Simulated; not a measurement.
Sn wire along [110], 6 atoms a period, H-terminated: electronic bands.

Method: DFT PBE, plane waves, PAW; relaxation at a fixed period; PAW set soft_1. Settings: stretch 1.03, cutoff 420 eV, 1×1×13 k-mesh, Fermi-Dirac occupations, smearing width 0.05 eV, PAW set soft 1. Values taken over the cell's volume include its vacuum. The program's warnings: stress SCF threshold loose.

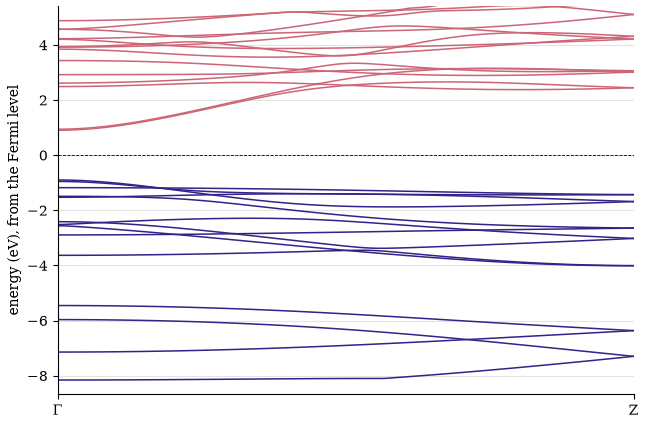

Electronic bands along the path; lines of filled and empty bands in two colours.

**Question.** What does this show?

On this path the gap is direct, 1.80 eV, with the valence top at Γ and the conduction bottom at Γ. The 92 valence electrons fill 46 bands exactly, which allows a gap.

The electronic bands at the labelled points (eV, zero at the Fermi level):

```csv
point,band 43,band 44,band 45,band 46,band 47,band 48,band 49,band 50
Γ,-1.49,-1.18,-0.95,-0.90,0.90,0.94,2.49,2.62
Z,-1.68,-1.68,-1.43,-1.43,2.45,2.45,3.02,3.02
```

The run (relaxation of atoms and bands, PBE, Sn3H4, 14 atoms, k-mesh 1×1×13, cutoff 420 eV) took 65 s on 4 threads of Arm Neoverse V1, shared host.

[Logs are printed without paths, hosts, clocks, repeated set-up lines and the standing remarks that a program may print on its own settings, such as how far it seeks lower states.]

[Hosts, paths, dates, database ids (printed as entryN), source tags and the programs' standing remarks are cut or masked in the printed files.]
